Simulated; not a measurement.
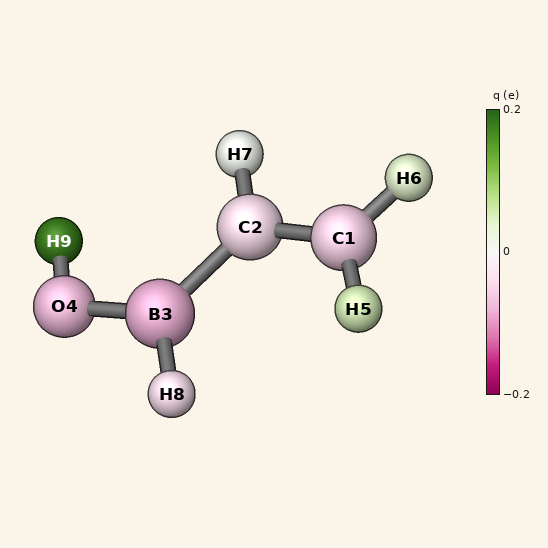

Atoms are coloured by their Mulliken charges. The geometry was computed by an optimisation with PBE-D4/def2-SVP. No frequency run is at hand to confirm it as a minimum. Level of theory: RKS PBE-D4/def2-SVP.

Which atom carries the highest charge (most positive or least negative)?

Answer. H9 (0.18 e).

And the lowest?

Answer. B3 (−0.08 e).

List the Mulliken charges.

```json
{"atom": "C1", "value (e)": "−0.05"}
{"atom": "C2", "value (e)": "−0.04"}
{"atom": "B3", "value (e)": "−0.08"}
{"atom": "O4", "value (e)": "−0.07"}
{"atom": "H5", "value (e)": "0.05"}
{"atom": "H6", "value (e)": "0.04"}
{"atom": "H7", "value (e)": "0.01"}
{"atom": "H8", "value (e)": "−0.04"}
{"atom": "H9", "value (e)": "0.18"}
```

Mulliken values depend strongly on the basis set and can even reverse the polarity of a bond.

The run behind this (9 atoms in its input) needed 12 s on 2 threads of Arm Neoverse V1. Command: `dft run in.yaml --threads 2 --pin off --events-out ev --progress --plain --max-ram 4352MiB`. The host was shared, so the time is rough. The program was a development build.
